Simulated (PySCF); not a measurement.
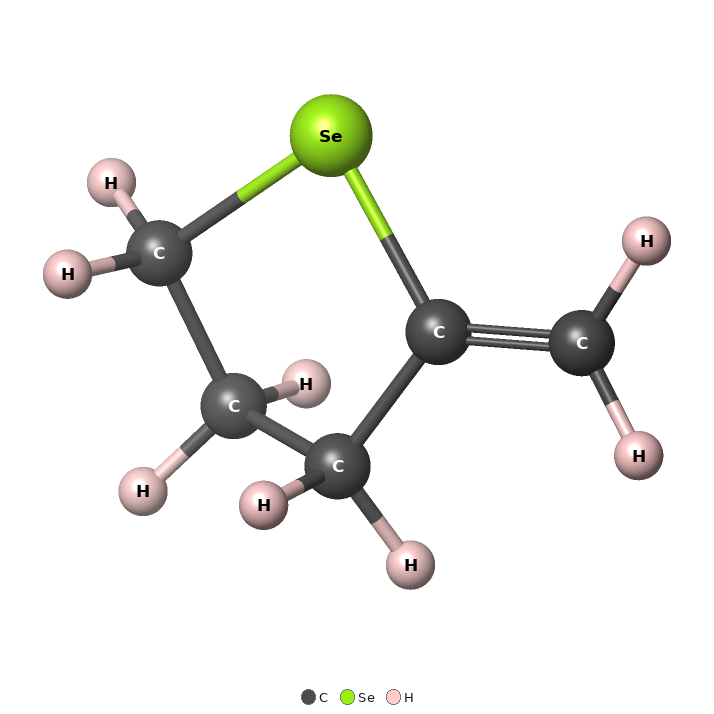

The geometry was computed by an optimisation with GFN2-xTB. No frequency run is at hand to confirm it as a minimum. Level of theory: CAM-B3LYP/def2-SVPD, gas phase (PySCF 2.14.0). Excitations: vertical, linear response.

What does the calculation give?

The species is C5H8Se (`C=C1CCC[Se]1`).
- dipole moment: 1.99 D
- HOMO energy (Kohn–Sham orbital): −7.12 eV
- LUMO energy (Kohn–Sham orbital): 0.75 eV
- HOMO–LUMO gap: 7.87 eV
- mean static polarisability: 85.3 bohr³
- lowest vertical singlet excitation: 4.29 eV
- its oscillator strength: 0.001
- brightest of the 8 lowest singlets: 5.37 eV
- its oscillator strength: 0.15

The geometry is semi-empirical. Around Se such bond lengths and angles can be off by a tenth of an ångström or more and by several degrees, and values that hang on the shape move with them.

The TDDFT CAM-B3LYP/def2-SVPD run behind this (14 atoms in its input) took 60 s of wall time on one thread of Arm Neoverse N1, with a peak memory of 0.93 GiB. The host was shared with other jobs.
